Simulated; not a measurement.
A series of calculations on SnH₄O

### Relaxation

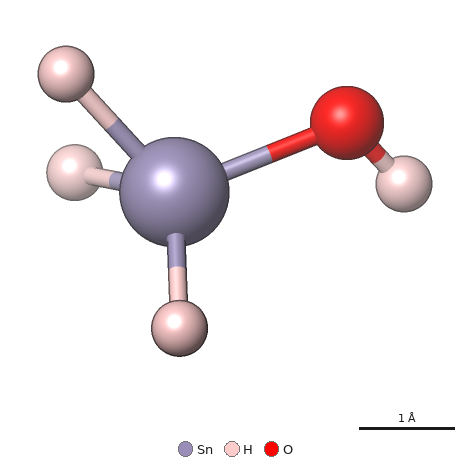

This is the input geometry for a relaxation of SnH$_{4}$O. The picture is a ball-and-stick view, seen at a tilt.

The run was meant to prepare an end point of a later path (reaction) calculation, from a guessed geometry; whether the relaxed structure still is that end point isn't judged here.

These are results of RKS CAM-B3LYP/def2-SVP, not measurements.

Input file:
```yaml
crystal:
  periodic: [false, false, false]
  atoms:
    - { symbol: Sn, position_ang: [0.113183, -0.106299, 0.044524] }
    - { symbol: H, position_ang: [0.62062, 0.102716, 1.666782] }
    - { symbol: H, position_ang: [1.809241, 0.09331, 0.143673] }
    - { symbol: O, position_ang: [-0.767377, 1.487285, -0.729517] }
    - { symbol: H, position_ang: [-1.721087, 1.503676, -0.567162] }
    - { symbol: H, position_ang: [-0.61978, -1.532487, -0.5022] }
basis:
  gaussian: { orbitals: def2-SVP }
hamiltonian:
  xc: cam_b3lyp
relax:
  f_tol: 0.03
  max_steps: 50
```

Command:
```bash
dft run input.yaml --threads 1 --pin off --max-ram 2048MiB --backend cpu --events-out ev --progress --plain --runs-dir out
```

Where does the relaxation end?

The energy falls by 1.006 eV in 7 geometry steps. The largest force component goes from 1.8 to 0.0008 eV/Å. The largest move after the best rigid fit is that of H2, 0.55 Å. By element the largest moves are H 0.55 Å, Sn 0.18 Å, O 0.10 Å. Among the contacts that change: Sn1–H6 1.694 → 1.713 Å, Sn1–H3 1.711 → 1.701 Å, Sn1–O4 1.978 → 1.985 Å. Bond angles that change, for instance: H2–Sn1–H3 68.7° → 112.3°, H2–Sn1–H6 122.5° → 110.7°, H3–Sn1–H6 123.1° → 112.3°.

Step by step:

```tsv
step	E − E(0), eV	largest force component, eV/Å
0	0.0000	1.7600
1	-0.6205	0.9909
2	-0.9329	0.3633
3	-0.9915	0.6420
4	-1.0038	0.0630
5	-1.0053	0.0454
6	-1.0057	0.0307
7	-1.0058	0.0008
```

The structure at the end:

```xyz
6

Sn    0.2445   -0.0708    0.1577
H     0.1117    0.0651    1.8599
H     1.8492    0.1021   -0.3807
O    -0.6773    1.4683   -0.6925
H    -1.6210    1.5103   -0.4977
H    -0.4724   -1.5267   -0.3906
```

After the run, drawn alike:

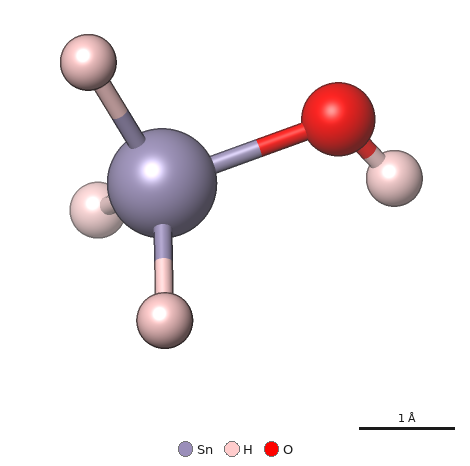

### Relaxation

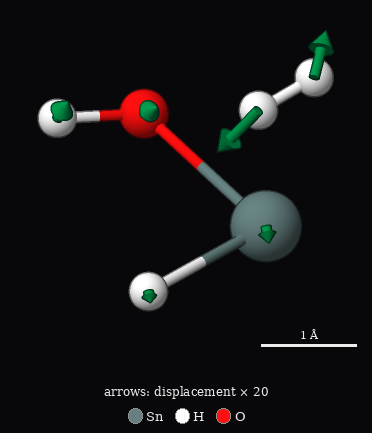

A relaxation of SnH₄O. The starting structure is drawn; green arrows show the displacements, magnified 20 times. The two geometries are superimposed by the best rigid fit.

The picture is a ball-and-stick view, seen from a free direction.

The run was meant to prepare an end point of a later path (reaction) calculation, from a guessed geometry; whether the relaxed structure still is that end point isn't judged here.

Level of theory: RKS CAM-B3LYP/def2-SVP. (no spin polarisation; force threshold 0.03 eV/Å; at most 50 steps)

Question: What happened in the run?

Answer: An H atom moves most after the best rigid fit: 0.036 Å. Largest moves by element: H 0.036 Å, O 0.015 Å, Sn 0.010 Å. Among the contacts that change: H–H 0.720 → 0.765 Å. After 2 accepted moves (4 points after the start) the energy has fallen by 0.91 kcal/mol. Largest force component: 1.3 eV/Å at the start, 0.027 eV/Å at the end. The line search rejected the trial steps at points 2, 3 of the run, counted from 0. The run took 13 s on 1 thread of Arm Neoverse V1 (shared host), peak memory 0.12 GiB.

Limits of the set-up: the start holds two separate molecules, 2.7 Å apart at their closest, whose relative position is a soft coordinate and is computed without a dispersion correction.

### Path

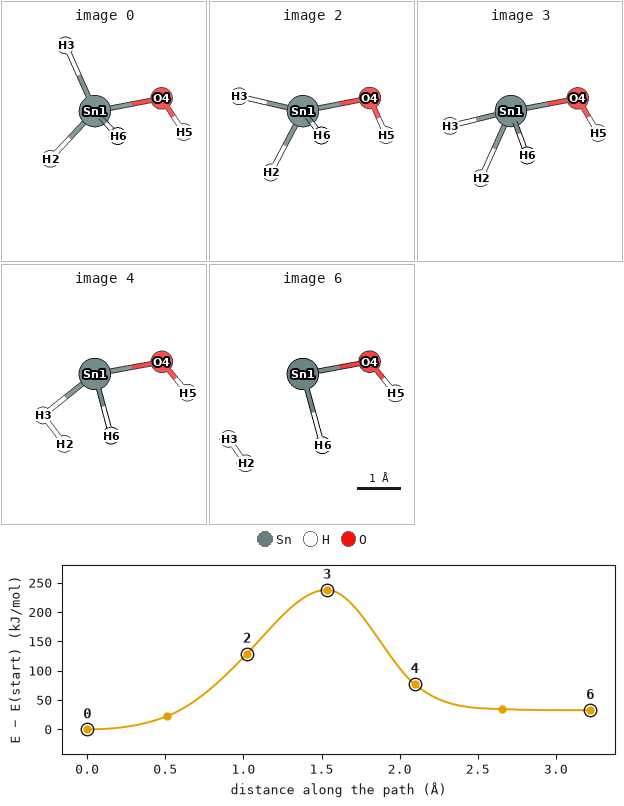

A search for the minimum-energy path of SnH$_{4}$O by the nudged elastic band. Images are numbered from 0 (start) to 6 (end). The picture is a ball-and-stick view, seen from a free direction.

These are results of an electronic-structure code, RKS CAM-B3LYP/def2-SVP, not measurements.

Input file:
```yaml
crystal:
  periodic: [false, false, false]
  atoms:
    - { symbol: Sn, position_ang: [0.244665, -0.070596, 0.157749] }
    - { symbol: H, position_ang: [0.113862, 0.067779, 1.85994] }
    - { symbol: H, position_ang: [1.848747, 0.10168, -0.382686] }
    - { symbol: O, position_ang: [-0.678152, 1.467257, -0.693619] }
    - { symbol: H, position_ang: [-1.621642, 1.509411, -0.497775] }
    - { symbol: H, position_ang: [-0.47268, -1.527329, -0.387509] }
basis:
  gaussian: { orbitals: def2-SVP }
hamiltonian:
  xc: cam_b3lyp
neb:
  order_check: false
  images: 5
  f_tol: 0.05
  max_iterations: 60
  final_atoms:
    - { symbol: Sn, position_ang: [0.09759255, -0.15183588, -1.19405651] }
    - { symbol: H, position_ang: [1.19774378, -0.24149263, 1.50576565] }
    - { symbol: H, position_ang: [1.79000775, 0.1355739, 1.20152588] }
    - { symbol: O, position_ang: [-1.02735914, 1.48734366, -1.03630761] }
    - { symbol: H, position_ang: [-1.76619388, 1.42289635, -0.41746961] }
    - { symbol: H, position_ang: [-0.85699107, -1.10428339, -0.0033578] }
  initial_path:
    images:
      - { positions_ang: [[0.244665, -0.070596, 0.157749], [0.113862, 0.067779, 1.85994], [1.848747, 0.10168, -0.382686], [-0.678152, 1.467257, -0.693619], [-1.621642, 1.509411, -0.497775], [-0.47268, -1.527329, -0.387509]] }
      - { positions_ang: [[0.16269278, -0.04722322, 0.10540055], [0.49077132, 0.04544914, 1.73587232], [1.84026742, 0.06584682, -0.03511034], [-0.75897481, 1.51154415, -0.68056844], [-1.70799407, 1.46385561, -0.62201126], [-0.59196264, -1.4912705, -0.44748283]] }
      - { positions_ang: [[0.08072056, -0.02385045, 0.05305211], [0.86768064, 0.02311928, 1.61180463], [1.83178784, 0.03001364, 0.31246533], [-0.83979762, 1.5558313, -0.66751788], [-1.79434615, 1.41830022, -0.74624752], [-0.71124528, -1.455212, -0.50745666]] }
      - { positions_ang: [[-0.00125166, -0.00047767, 0.00070366], [1.24458997, 0.00078942, 1.48773695], [1.82330826, -0.00581953, 0.66004099], [-0.92062043, 1.60011845, -0.65446733], [-1.88069822, 1.37274484, -0.87048378], [-0.83052792, -1.4191535, -0.56743049]] }
      - { positions_ang: [[0.03169641, -0.05093041, -0.39754973], [1.22897457, -0.07997127, 1.49374652], [1.81220809, 0.04131161, 0.84053595], [-0.9562, 1.56252685, -0.78174742], [-1.84253011, 1.38946201, -0.71947906], [-0.83934897, -1.3141968, -0.37940626]] }
      - { positions_ang: [[0.06464448, -0.10138314, -0.79580312], [1.21335918, -0.16073195, 1.49975608], [1.80110792, 0.08844275, 1.02103092], [-0.99177957, 1.52493525, -0.90902751], [-1.80436199, 1.40617918, -0.56847433], [-0.84817002, -1.2092401, -0.19138203]] }
      - { positions_ang: [[0.09759255, -0.15183588, -1.19405651], [1.19774378, -0.24149263, 1.50576565], [1.79000775, 0.1355739, 1.20152588], [-1.02735914, 1.48734366, -1.03630761], [-1.76619388, 1.42289635, -0.41746961], [-0.85699107, -1.10428339, -0.0033578]] }
```

Command:
```bash
dft run input.yaml --threads 1 --pin off --max-ram 2048MiB --backend cpu --events-out ev --progress --plain --runs-dir out
```

**Read off the barrier and say what moves.**

Forward barrier 238.1 kJ/mol, backward barrier 205.3 kJ/mol, with image 3 at the top; the reaction energy is +32.8 kJ/mol. Breaking: Sn1–H2 (1.71 → 1.93 at the top → 2.92 Å), Sn1–H3 (1.70 → 1.72 at the top → 2.95 Å). Forming: H2–H3 (2.84 → 1.43 at the top → 0.77 Å). The band converged in 12 iterations. The largest component of the band force went from 5.1 to 0.028 eV/Å. The climbing image converged on the top of the path. Its vibrational analysis gives one imaginary mode (1358i cm⁻¹), as a transition state must have.
